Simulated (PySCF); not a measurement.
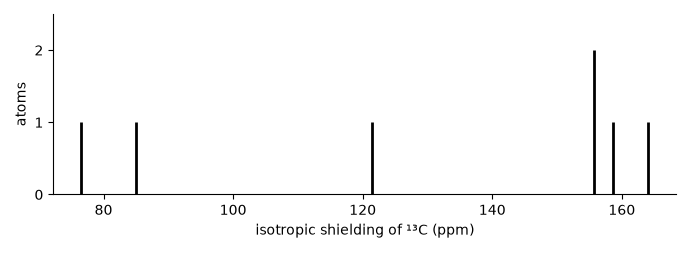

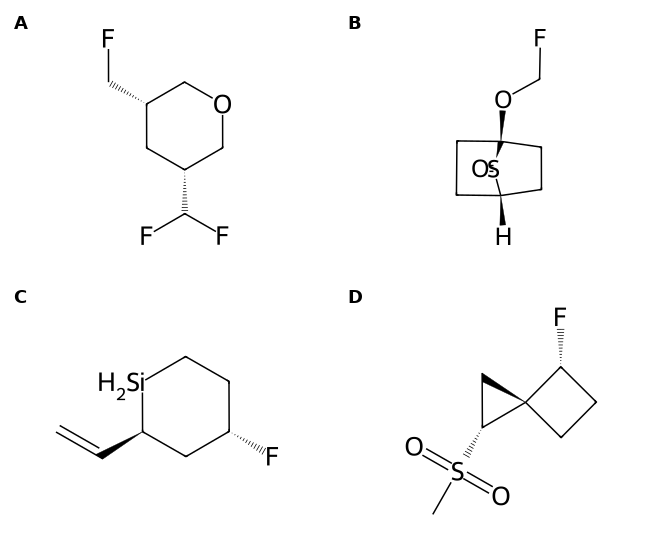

The sticks are computed shieldings of one of the molecules, for one fixed geometry (GFN2-xTB) with near-equal lines merged to their mean. Low shielding means a high chemical shift. Method: GIAO PBE0/pcSseg-1 NMR shielding, non-relativistic, gas phase (PySCF 2.14.0).

> Which molecule gives this pattern?

B, `O=[S@@]1[C@H]2CC[C@]1(OCF)CC2`. Its 7 C atoms give lines at 76.6, 85.0, 121.5, 155.8 (2 atoms), 158.6, 164.1 ppm.

Time and hardware: 4 timed runs behind this (PBE0/pcSseg-1 NMR shielding; inputs of 22 atoms) took 37 to 76 s of wall time each, on one thread (processor not recorded).
